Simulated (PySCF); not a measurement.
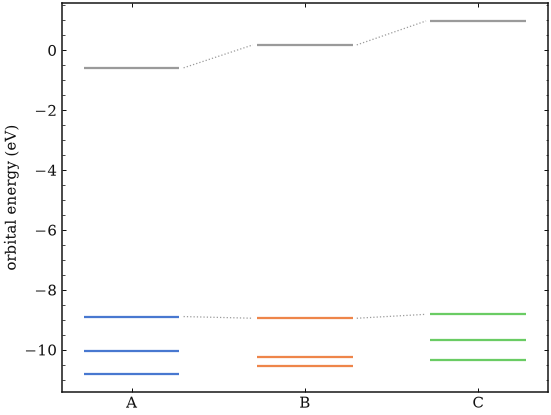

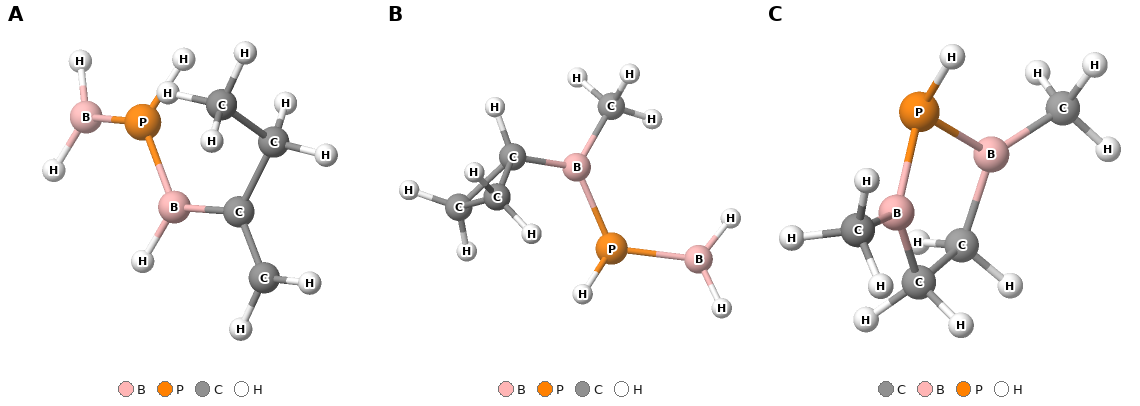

Related molecules: A is C₄H₁₁B₂P, SMILES BPBC(=C)CC; B is C₄H₁₁B₂P, SMILES BPB(C)C1CC1; C is C₄H₁₁B₂P, SMILES CB1CCB(C)P1. Frontier orbital energies, ωB97X-D/def2-SVPD in PySCF 2.14.0, at a GFN2-xTB geometry (no frequency check); drawn are at most three filled levels and, in grey, the LUMO with any level within 0.03 eV of it; dotted lines join the HOMOs and the LUMOs.

Q: What does the change do to the frontier levels?

A: From A to B the HOMO falls by 0.06 eV and the LUMO rises by 0.77 eV, so the separation goes from 8.30 to 9.12 eV. From A to C the HOMO rises by 0.08 eV and the LUMO rises by 1.57 eV, so the separation goes from 8.30 to 9.79 eV.

Caveats, for all or some of the runs: empty levels above zero depend strongly on the basis; one conformer of a flexible molecule; the tight-binding geometry is rougher than a DFT one and adds to the error.

Time and hardware: 3 timed runs behind this (TDDFT wB97X-D/def2-SVPD; inputs of 18 atoms) took 65 to 70 s of wall time each, on one thread of Arm Neoverse V1. The hosts were shared, so the times are rough.
